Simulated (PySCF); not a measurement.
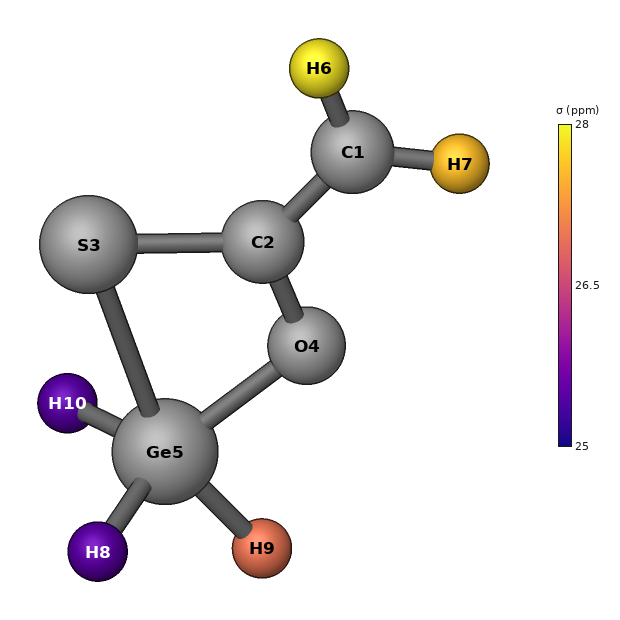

Atoms are coloured by their isotropic NMR shieldings (H only, the others grey). State: charge −1, singlet. The geometry was computed by an optimisation with PBE0-D3(BJ)/def2-SVP. No frequency run is at hand to confirm it as a minimum. Level of theory: GIAO mPW1PW91/pcSseg-2 NMR shielding, non-relativistic, gas phase (PySCF 2.14.0).

List the isotropic NMR shieldings of the H atoms.

```
atom  σ (ppm)
  H6    27.87
  H7    27.58
  H8    25.50
  H9    26.97
 H10    25.47
```

Cost: the mPW1PW91/pcSseg-2 NMR shielding run behind this (10 atoms in its input) took 39 s (wall time) on one thread (processor not recorded).
